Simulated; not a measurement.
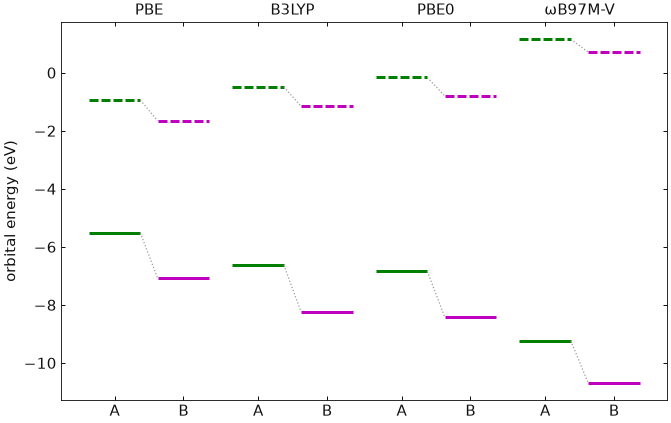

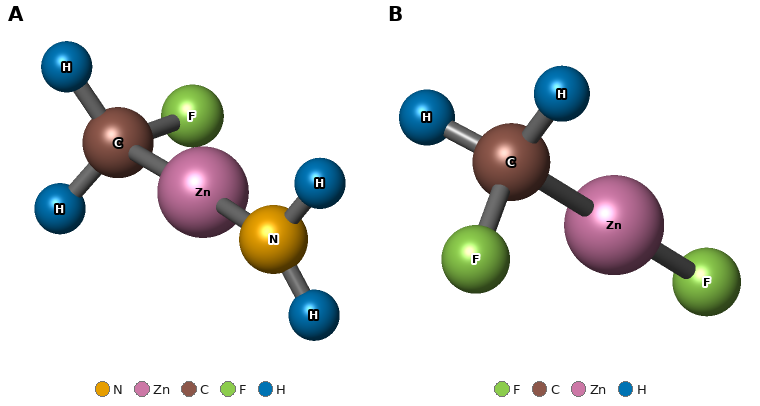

One change: A, CH₄FNZn (SMILES [NH2][Zn][CH2]F), becomes B, CH₂F₂Zn (SMILES F[CH2][Zn][F]). NH₂ on Zn is replaced by F. HOMO (solid) and LUMO (dashed) computed in def2-TZVPP at PBE0-D4/def2-TZVP geometries, both minima by their frequencies, gas phase. Empty levels above zero depend strongly on the basis.

> What does the change do to HOMO and LUMO?

PBE: the HOMO falls by 1.56 eV, the LUMO falls by 0.71 eV, and the separation goes from 4.57 to 5.42 eV. B3LYP: the HOMO falls by 1.61 eV, the LUMO falls by 0.67 eV, and the separation goes from 6.14 to 7.09 eV. PBE0: the HOMO falls by 1.56 eV, the LUMO falls by 0.63 eV, and the separation goes from 6.68 to 7.61 eV. ωB97M-V: the HOMO falls by 1.44 eV, the LUMO falls by 0.44 eV, and the separation goes from 10.39 to 11.39 eV.

> Do the functionals agree on the effect?

They agree on the direction for both levels; the HOMO shift lies between −1.61 and −1.44 eV and the LUMO shift between −0.71 and −0.44 eV, while the separations themselves differ by up to 6.0 eV between functionals.

Known limits of this run: one conformer of each flexible molecule.
